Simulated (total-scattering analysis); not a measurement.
# Liquid Cu₆₀Ni₄₀: neutron diffraction with two isotopes of Ni

The sample is liquid Cu₆₀Ni₄₀ at 1990 K, 600 atoms in a periodic box. The method: classical molecular dynamics, EAM Cu-Ni potential (Onat and Durukanoglu, J. Phys.: Condens. Matter 26, 035404 (2014)). The density is 7.50 g/cm³. All curves are averages over 8.4 ps. How it was made: 600 atoms placed at random at 7.94 g/cm³, melted at 2330 K for 8 ps, cooled at 100 K/ps. Whether it lies above its melting point isn't tested. F(Q) was worked out twice from the same atoms, with all Ni as ⁵⁸Ni and as ⁶²Ni.

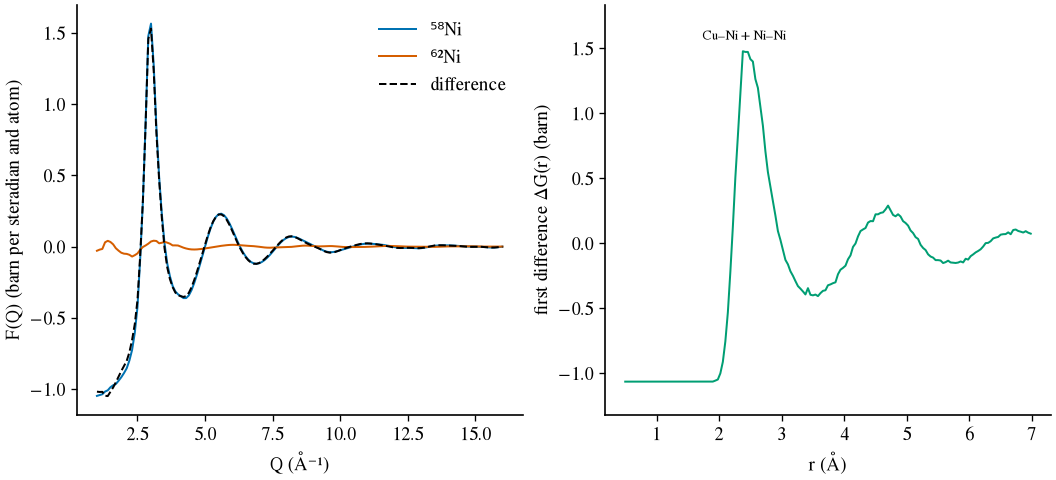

⁵⁸Ni scatters neutrons with a length of 14.40 fm, ⁶²Ni with −8.70 fm. All other atoms scatter as before, so in the difference of the two F(Q) every pair without Ni cancels. What is left weighs Cu–Ni with 80 % and Ni–Ni with 20 %. The right panel shows the same difference by distance, taken straight from the pair functions: a peak at 2.40 Å for Cu–Ni and Ni–Ni. The negative length of ⁶²Ni turns the waves of its pairs with other elements upside down, where they cancel part of the others: its F(Q) varies much less.

Values given without a source come from calculations.

The run (LAMMPS, dynamics of 13287 steps in all, Cu3Ni2, 600 atoms) took 14 s on 1 thread of Arm Neoverse V2, shared host.
